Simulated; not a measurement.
# Changing one interface of TiC/SiC/NbC, part 3 of 8

The clean TiC/SiC/NbC junction against two with a changed interface. The lower electrode is TiC rock salt(111), the upper one NbC rock salt(111); the barrier is SiC wurtzite(0001) (whole bilayers). In the first transport cell, after relaxation, the nearest pair of electrode and barrier is Ti–C at 2.09 Å, along the normal, at the lower face and C–Si at 1.87 Å, along the normal, at the upper one. Added layers are forced onto the same net, whatever their own spacing. All share a net of side 3.076 Å, which strains the lower electrode by +0.5 %, the upper one by -3.3 % and the barrier by -0.4 %, against typed lattice constants near PBE's. The first steps treat the bulk electrodes alone.

PBE DFT, plane waves, PAW files (the session's first sound run).

So far: The starting structure; Layer spacing of the electrode, electrode TiC rock salt(111); The strained electrode, electrode NbC rock salt(111).

**4. Relaxing the interfaces, 16 atoms**

System of this step: TiC/SiC/NbC. The cell holds 16 atoms: 8 C, 2 Ti, 4 Si and 2 Nb. Its edges and angles: a = 3.076 Å, b = 3.076 Å, c = 36.310 Å, α = 90.0°, β = 90.0°, γ = 120.0°. Vacuum lies along c.

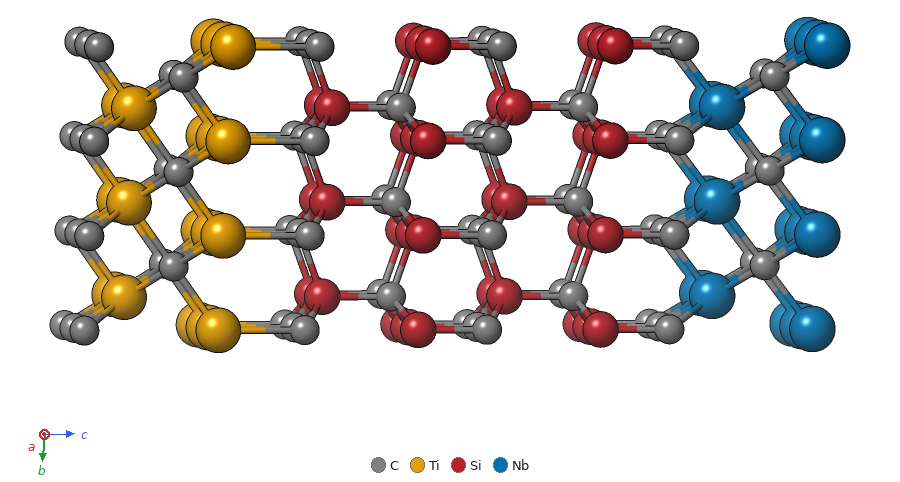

The cell of this step (carbon grey, titanium orange, silicon red, niobium blue). Bonds to atoms that aren't drawn are left out. 2×3×1 cells are drawn. Some periodic images of atoms are drawn too.

The starting distances are typed guesses, too rough for a quantity that is exponential in distance. A short slab in vacuum serves: only the barrier and the layers next to it are taken over, and later cells can add or drop layers in the barrier's middle. The dipole correction removes the field that unlike faces would set up across the vacuum.

Contents of input.yaml:

```yaml
crystal:
  lattice:
    - [3.076, 0.0, 0.0]
    - [-1.538, 2.663894142, 0.0]
    - [0.0, 0.0, 36.3103732318]
  atoms:
    - { symbol: C, position: [0.0, 0.0, 0.2203227146] }
    - { symbol: Ti, position: [0.33333333, 0.66666667, 0.2546351531] }
    - { symbol: C, position: [0.66666667, 0.33333333, 0.2889475915] }
    - { symbol: Ti, position: [0.0, 0.0, 0.32326003] }
    - { symbol: C, position: [0.0, 0.0, 0.3896322478] }
    - { symbol: Si, position: [0.33333333, 0.66666667, 0.4068611479] }
    - { symbol: C, position: [0.33333333, 0.66666667, 0.459668427] }
    - { symbol: Si, position: [0.0, 0.0, 0.476897327] }
    - { symbol: C, position: [0.0, 0.0, 0.5297046061] }
    - { symbol: Si, position: [0.33333333, 0.66666667, 0.5469335062] }
    - { symbol: C, position: [0.33333333, 0.66666667, 0.5997407853] }
    - { symbol: Si, position: [0.0, 0.0, 0.6169696854] }
    - { symbol: C, position: [0.0, 0.0, 0.6698471369] }
    - { symbol: Nb, position: [0.33333333, 0.66666667, 0.7064571864] }
    - { symbol: C, position: [0.66666667, 0.33333333, 0.7430672359] }
    - { symbol: Nb, position: [0.0, 0.0, 0.7796772854] }
kpoints:
  mp_grid: { grid: [8, 8, 1] }
scf:
  occupations: { method: fermi_dirac, width: 0.1 }
  max_iter: 150
hamiltonian:
  xc: pbe
efield:
  axis: 3
  dipole_correction: true
relax:
  f_tol: 0.04
  max_steps: 60
output:
  forces: true
```

The run is started by

```console
$ dft run input.yaml --threads 4 --pin off --max-ram 12288MiB --backend cpu --events-out ev --progress --plain --runs-dir out
```

Numbers of over 12 decimals in the logs are rounded to 6 here.

The log of the run:

```text
[...]
Crystal: 16 atoms, lattice volume = 297.532 Å³
Basis set: ecut = 420 eV, 5785 PW (Γ), exchange–correlation on 48×48×486 points (8 copies of the dense FFT grid, shifted against one another)
Bands: 65, of which v1, the nominal top of the filled ones, is band 49 counted from 1 (48 counted from 0)
Symmetry: 6 space group operations
[...]
k-points: 10 of 64 (time reversal used)
[...]
SCF iter   1: F=—  HF=-18652.820854 eV  |F-HF|=—  |Δ(HF+E_count)|=         —  Δρ=9.35e-3  dr2=1.14e1  ethr=1.77e-3  p=0.105 e·Å  D=6.40e-2 V/Å  ΔV_dip=-2.33 eV  dr2_dipole=1.18e1  V_vac-E_F(+/−)=4.98/7.29 eV  ⟨swp⟩=7.6  Hψ=3291  notcnv=0  defer=10
efield: sawtooth ramp at fractional position 0.9500 (placed from the atoms, in the widest stretch of the axis that holds none; the zero of the levels goes with the place), width 0.1000; the density the first Hamiltonian is built on has a dipole p = 0.105 e·Å; the dipole correction subtracts the counter field D = 6.40e-2 V/Å, which shifts the + side's vacuum level by -2.33 eV against the − side's; the planar-averaged density in the ramp window peaks in size at 1.2e-4 e/Å³
[...]
SCF iter   2: F=—  HF=-18652.827842 eV  |F-HF|=—  |Δ(HF+E_count)|=   6.99e-3  Δρ=7.87e-3  dr2=6.10e0  ethr=1.77e-3  p=0.096 e·Å  D=5.82e-2 V/Å  ΔV_dip=-2.11 eV  dr2_dipole=7.83e-1  V_vac-E_F(+/−)=4.54/6.66 eV  ⟨swp⟩=2.7  Hψ=970  notcnv=0  defer=13
[...]
SCF iter   7: F=-18652.691989 eV  HF=-18652.692015 eV  |F-HF|=2.56e-5  |Δ(HF+E_count)|=   3.21e-5  Δρ=5.11e-5  dr2=3.20e-5  ethr=4.08e-8  p=0.099 e·Å  D=6.03e-2 V/Å  ΔV_dip=-2.19 eV  dr2_dipole=1.28e-7  V_vac-E_F(+/−)=4.57/6.76 eV  ⟨swp⟩=4.8  Hψ=2909  notcnv=0
WARN: efield: at this solve's end the planar-averaged density reaches 1.24e-5 e/Å³ inside the ramp window [0.9225, 0.0775] (bound 1e-5 e/Å³); by the running means of the window's planes the mean density over a ramp is at most 1.16e-5 e/Å³, which is held to the bound (the quickstart, § The vacuum guard, A window that rings); the window's nearer edge stands 5.18 Å from this solve's nearest atom along the axis. Its work [...]
SCF 1 converged in 7 iterations: F = -18652.691989 eV  dr2 = 3.20e-5
[...]
relax step   1: F+E_penalty+E_count = -18652.69198947 eV  Δ(F+E_penalty+E_count) = +0.000e0 eV  max|allowed force component| = 1.883e0 eV/Å  Δτ_max = 0.0000 Å  (7 SCF iters, dr2 threshold 4.00e-5 eV, accepted)
[...]
SCF iter   1: F=—  HF=-18653.717318 eV  |F-HF|=—  |Δ(HF+E_count)|=         —  Δρ=1.87e-2  dr2=1.15e1  ethr=3.10e-3  p=0.099 e·Å  D=6.03e-2 V/Å  ΔV_dip=-2.19 eV  dr2_dipole=9.12e0  V_vac-E_F(+/−)=4.69/6.88 eV  ⟨swp⟩=6.6  Hψ=1971  notcnv=0  defer=8
efield: sawtooth ramp at fractional position 0.9500 (handed on by an earlier solve), width 0.1000; the density the first Hamiltonian is built on has a dipole p = 0.099 e·Å; the dipole correction subtracts the counter field D = 6.03e-2 V/Å, which shifts the + side's vacuum level by -2.19 eV against the − side's; the planar-averaged density in the ramp window peaks in size at 1.0e-5 e/Å³
[...]
SCF iter   2: F=—  HF=-18653.508209 eV  |F-HF|=—  |Δ(HF+E_count)|=   2.09e-1  Δρ=9.58e-3  dr2=8.03e-1  ethr=3.10e-3  p=0.103 e·Å  D=6.29e-2 V/Å  ΔV_dip=-2.28 eV  dr2_dipole=9.42e-2  V_vac-E_F(+/−)=4.46/6.75 eV  ⟨swp⟩=2.4  Hψ=1097  notcnv=0  defer=20
[...]
SCF iter   8: F=-18653.390599 eV  HF=-18653.390610 eV  |F-HF|=1.05e-5  |Δ(HF+E_count)|=   3.07e-7  Δρ=6.68e-5  dr2=1.97e-5  ethr=9.46e-8  p=0.107 e·Å  D=6.53e-2 V/Å  ΔV_dip=-2.37 eV  dr2_dipole=3.04e-7  V_vac-E_F(+/−)=4.52/6.89 eV  ⟨swp⟩=4.1  Hψ=1748  notcnv=0
SCF 2 converged in 8 iterations: F = -18653.390599 eV  dr2 = 1.97e-5
[...]
relax step   2: F+E_penalty+E_count = -18653.39059902 eV  Δ(F+E_penalty+E_count) = -6.986e-1 eV  max|allowed force component| = 1.487e0 eV/Å  Δτ_max = 0.1912 Å  (8 SCF iters, dr2 threshold 1.00e-4 eV, accepted)
SCF iter   1: F=—  HF=-18654.029049 eV  |F-HF|=—  |Δ(HF+E_count)|=         —  Δρ=1.83e-2  dr2=3.22e1  ethr=3.10e-3  p=0.107 e·Å  D=6.53e-2 V/Å  ΔV_dip=-2.37 eV  dr2_dipole=3.43e1  V_vac-E_F(+/−)=4.65/7.02 eV  ⟨swp⟩=5.2  Hψ=1663  notcnv=0  defer=19
[...]
SCF iter   8: F=-18653.712493 eV  HF=-18653.712521 eV  |F-HF|=2.77e-5  |Δ(HF+E_count)|=   1.74e-6  Δρ=8.05e-5  dr2=3.77e-5  ethr=9.93e-8  p=0.109 e·Å  D=6.65e-2 V/Å  ΔV_dip=-2.41 eV  dr2_dipole=5.80e-7  V_vac-E_F(+/−)=4.58/6.99 eV  ⟨swp⟩=4.0  Hψ=1835  notcnv=0
SCF 3 converged in 8 iterations: F = -18653.712493 eV  dr2 = 3.77e-5
relax step   3: F+E_penalty+E_count = -18653.71249327 eV  Δ(F+E_penalty+E_count) = -3.219e-1 eV  max|allowed force component| = 7.978e-1 eV/Å  Δτ_max = 0.1948 Å  (8 SCF iters, dr2 threshold 1.00e-4 eV, accepted)
[...]
relax step   4: F+E_penalty+E_count = -18653.83749472 eV  Δ(F+E_penalty+E_count) = -1.250e-1 eV  max|allowed force component| = 5.609e-1 eV/Å  Δτ_max = 0.2000 Å  (6 SCF iters, dr2 threshold 1.00e-4 eV, accepted)
[...]
relax step   5: F+E_penalty+E_count = -18653.86733712 eV  Δ(F+E_penalty+E_count) = -2.984e-2 eV  max|allowed force component| = 2.949e-1 eV/Å  Δτ_max = 0.0671 Å  (7 SCF iters, dr2 threshold 9.06e-5 eV, accepted)
[...]
relax step   6: F+E_penalty+E_count = -18653.87497239 eV  Δ(F+E_penalty+E_count) = -7.635e-3 eV  max|allowed force component| = 1.915e-1 eV/Å  Δτ_max = 0.0406 Å  (6 SCF iters, dr2 threshold 2.41e-5 eV, accepted)
[...]
relax step   7: F+E_penalty+E_count = -18653.87662617 eV  Δ(F+E_penalty+E_count) = -1.654e-3 eV  max|allowed force component| = 3.071e-2 eV/Å  Δτ_max = 0.0176 Å  (6 SCF iters, dr2 threshold 1.01e-5 eV, accepted)
[...]
SCF iter   4: F=-18653.876632 eV  HF=-18653.876632 eV  |F-HF|=2.52e-8  |Δ(HF+E_count)|=   1.72e-9  Δρ=3.49e-6  dr2=8.39e-8  ethr=1.02e-10  p=0.096 e·Å  D=5.85e-2 V/Å  ΔV_dip=-2.12 eV  dr2_dipole=2.23e-8  V_vac-E_F(+/−)=4.59/6.71 eV  ⟨swp⟩=4.0  Hψ=2634  notcnv=0
SCF 8 converged in 4 iterations: F = -18653.876632 eV  dr2 = 8.39e-8
relax step   8: F+E_penalty+E_count = -18653.87663201 eV  Δ(F+E_penalty+E_count) = -5.836e-6 eV  max|allowed force component| = 3.107e-2 eV/Å  Δτ_max = 0.0000 Å  (4 SCF iters, accepted)
SCF converged after 4 iterations
Free energy (F): -18653.876632 eV
[...]
Internal energy: -18653.604486 eV  (E = F + TS)
E sigma→0 (E₀):  -18653.740559 eV
Entropy (-TS):   -0.272146 eV (-17.009 meV/atom)
Fermi energy:    4.878052 eV
Dipole field:    D = 0.058300 V/Å  (p = 0.095862 e·Å, saw-weighted, corrected)
Work function:   Φ+ = 4.5937 eV   Φ− = 6.7108 eV
Levels:          The Fermi level and band energies are counted from a zero that moves with the ramp; work functions are not
[...]
--- Forces (eV/Å), atoms counted from 1 ---
  atom   1  C      0.00000000     0.00000000    -0.00250434
  atom   2  Ti     0.00000000    -0.00000000    -0.00836073
  atom   3  C     -0.00000000     0.00000000    -0.02382957
  atom   4  Ti     0.00000000    -0.00000000     0.03108654
  atom   5  C     -0.00000000     0.00000000     0.00520397
  atom   6  Si     0.00000000    -0.00000000    -0.00971081
  atom   7  C      0.00000000    -0.00000000     0.01299452
  atom   8  Si    -0.00000000     0.00000000    -0.00861652
  atom   9  C     -0.00000000     0.00000000     0.00913482
  atom  10  Si     0.00000000    -0.00000000    -0.00665132
  atom  11  C      0.00000000    -0.00000000     0.00529344
  atom  12  Si    -0.00000000     0.00000000    -0.00319717
  atom  13  C      0.00000000    -0.00000000     0.00015382
  atom  14  Nb     0.00000000    -0.00000000     0.00316154
  atom  15  C     -0.00000000     0.00000000    -0.00493697
  atom  16  Nb     0.00000000    -0.00000000     0.00108644
  max |Σ_I F_I| component: 3.08e-4 eV/Å
--- Relaxed structure (8 steps of the walk, 8 accepted, 0 SCFs on fresh bases) ---
  F+E_penalty+E_count = -18653.87663201 eV   max|allowed force component| = 3.107e-2 eV/Å
  atoms:
    - { symbol: C, position: [1.2735569797272301e-17, -6.01370805349887e-17, 0.237514] }
    - { symbol: Ti, position: [0.333333, 0.666667, 0.261506] }
    - { symbol: C, position: [0.666667, 0.333333, 0.304054] }
    - { symbol: Ti, position: [2.2028204734746815e-17, -6.013708053499342e-17, 0.329815] }
    - { symbol: C, position: [2.964707789739885e-17, -6.013708053499513e-17, 0.387467] }
    - { symbol: Si, position: [0.333333, 0.666667, 0.404102] }
    - { symbol: C, position: [0.333333, 0.666667, 0.457094] }
    - { symbol: Si, position: [2.9966333064880575e-17, -6.013708053499518e-17, 0.474367] }
    - { symbol: C, position: [3.0198513947684203e-17, -6.013708053499522e-17, 0.526909] }
    - { symbol: Si, position: [0.333333, 0.666667, 0.544549] }
    - { symbol: C, position: [0.333333, 0.666667, 0.596990] }
    - { symbol: Si, position: [2.9621827748846196e-17, -6.013708053499521e-17, 0.614834] }
    - { symbol: C, position: [3.087710724640777e-17, -6.013708053499522e-17, 0.666274] }
    - { symbol: Nb, position: [0.333333, 0.666667, 0.699257] }
    - { symbol: C, position: [0.666667, 0.333333, 0.737841] }
    - { symbol: Nb, position: [3.616616824323481e-17, -6.013708053499522e-17, 0.770051] }
```

Wall time 30 s (4 threads of Arm Neoverse V2, shared host); peak memory 0.79 GiB; 1.9 min of CPU time.

Relaxation path:

```
step  energy less that of the first step (eV)  largest force component (eV/Å)
   1                                   0.0000                          1.8835
   2                                  -0.6986                          1.4866
   3                                  -1.0205                          0.7978
   4                                  -1.1455                          0.5609
   5                                  -1.1753                          0.2949
   6                                  -1.1830                          0.1915
   7                                  -1.1846                          0.0307
   8                                  -1.1846                          0.0311
```

Forces are held to the 6 operations that the run works with; a distortion that breaks them can't arise in this run.

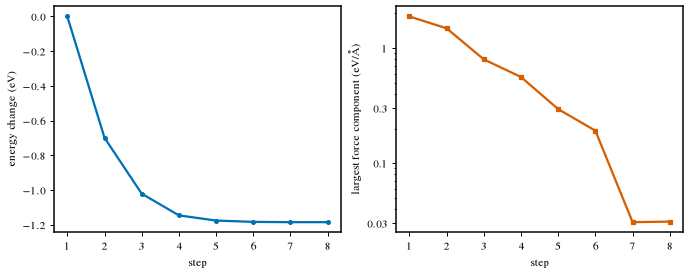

Energy and largest force along the relaxation.

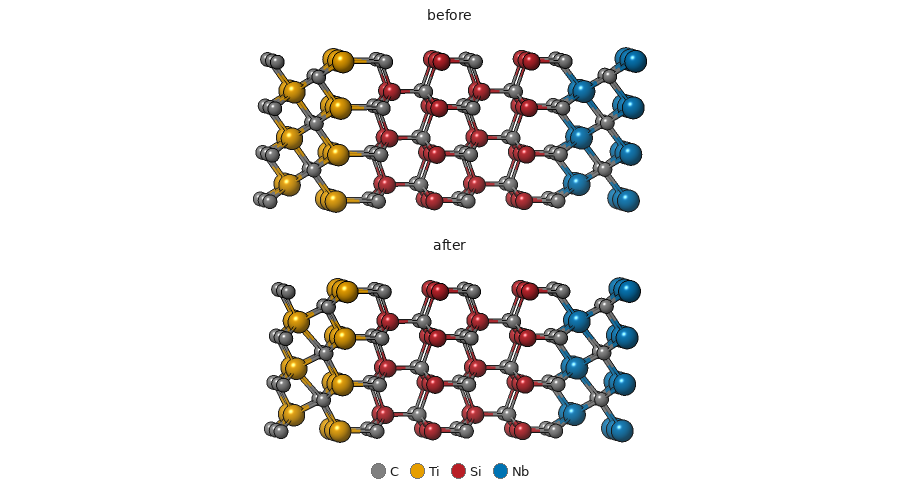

The structure before and after the relaxation, drawn at the same scale. Bonds to atoms that aren't drawn are left out.

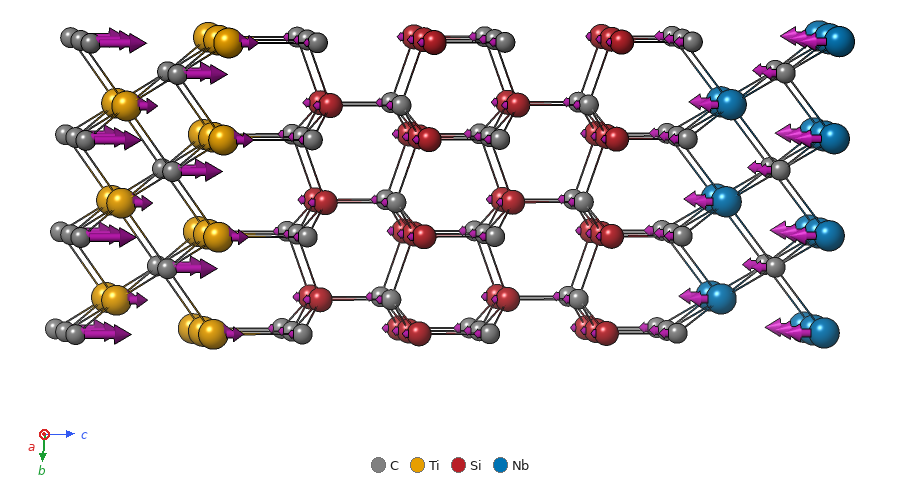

Displacements in the relaxation, exaggerated; the longest in the cell stands for 0.62 Å. Bonds to atoms that aren't drawn are left out. 2×3×1 cells are drawn. Some periodic images of atoms are drawn too.

The atoms that moved most (Å):

```
atom     dx     dy      dz  length
  C1  0.000  0.000   0.624   0.624
  C3  0.000  0.000   0.549   0.549
Nb16  0.000  0.000  -0.350   0.350
Nb14  0.000  0.000  -0.261   0.261
 Ti2  0.000  0.000   0.249   0.249
 Ti4  0.000  0.000   0.238   0.238
 C15  0.000  0.000  -0.190   0.190
 C13  0.000  0.000  -0.130   0.130
```

The relaxed structure:

```cif
data_structure
_symmetry_space_group_name_H-M 'P 1'
_symmetry_Int_Tables_number 1
_cell_length_a 3.0760
_cell_length_b 3.0760
_cell_length_c 36.3104
_cell_angle_alpha 90.000
_cell_angle_beta 90.000
_cell_angle_gamma 120.000
_cell_volume 297.53
loop_
_atom_site_label
_atom_site_type_symbol
_atom_site_fract_x
_atom_site_fract_y
_atom_site_fract_z
_atom_site_occupancy
C1 C 0.00000 0.00000 0.23751 1
Ti2 Ti 0.33333 0.66667 0.26151 1
C3 C 0.66667 0.33333 0.30405 1
Ti4 Ti 0.00000 0.00000 0.32982 1
C5 C 0.00000 0.00000 0.38747 1
Si6 Si 0.33333 0.66667 0.40410 1
C7 C 0.33333 0.66667 0.45709 1
Si8 Si 0.00000 0.00000 0.47437 1
C9 C 0.00000 0.00000 0.52691 1
Si10 Si 0.33333 0.66667 0.54455 1
C11 C 0.33333 0.66667 0.59699 1
Si12 Si 0.00000 0.00000 0.61483 1
C13 C 0.00000 0.00000 0.66627 1
Nb14 Nb 0.33333 0.66667 0.69926 1
C15 C 0.66667 0.33333 0.73784 1
Nb16 Nb 0.00000 0.00000 0.77005 1
```

Numbers from this step:

| Item | Value |
| --- | --- |
| free energy | -18653.8766 eV |
| Fermi energy | 4.878 eV |

The largest force component on a free atom ends at 0.031 eV/Å. At one or more of this run's solves the program warned of density in the dipole ramp over its bound, where dipole, forces and levels can be off.

(Part 3 of 8 ends here.)

[Logs are printed without paths, hosts, clocks, repeated set-up lines and the standing remarks that a program may print on its own settings, such as how far it seeks lower states.]

[Hosts, paths, dates, database ids (printed as entryN), source tags and the programs' standing remarks are cut or masked in the printed files.]
